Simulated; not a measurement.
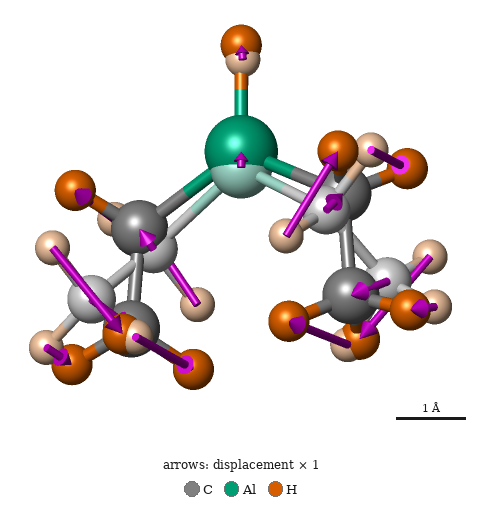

A relaxation of C$_{4}$H$_{11}$Al (coarse preliminary run). The starting structure is drawn faded, the final one solid; purple arrows show the displacements, at their true length. The two geometries are superimposed by the best rigid fit.

Style: ball-and-stick. Shown from a free direction.

The start comes from a force field.

The calculation used RKS PBE-D4/def2-SVP. Set-up: force threshold 0.03 eV/Å; at most 200 steps.

Q: Describe the change and its energy.

A: The energy falls by 12.4 kcal/mol in 28 geometry steps. The largest force component goes from 3.1 to 0.024 eV/Å. The forces were under the threshold at step 11 (counted from 0), but the run went on from there. An H atom moves most after the best rigid fit: 1.73 Å. Largest moves by element: H 1.73 Å, C 0.84 Å, Al 0.24 Å. Among the contacts that change: C–H 1.039 → 1.116 Å, C–C 1.481 → 1.537 Å, C–H 1.168 → 1.116 Å, C–H 1.060 → 1.110 Å. Among the angles between lasting bonds that change: C–C–Al 109.0° → 119.7°, Al–C–H 115.1° → 106.1°, Al–C–C 113.6° → 119.8°. Among other motions, groups turn about Al–C by about 55°, Al–C by about 55°. The run took 41 s on 4 threads of Arm Neoverse V2, on a shared host.
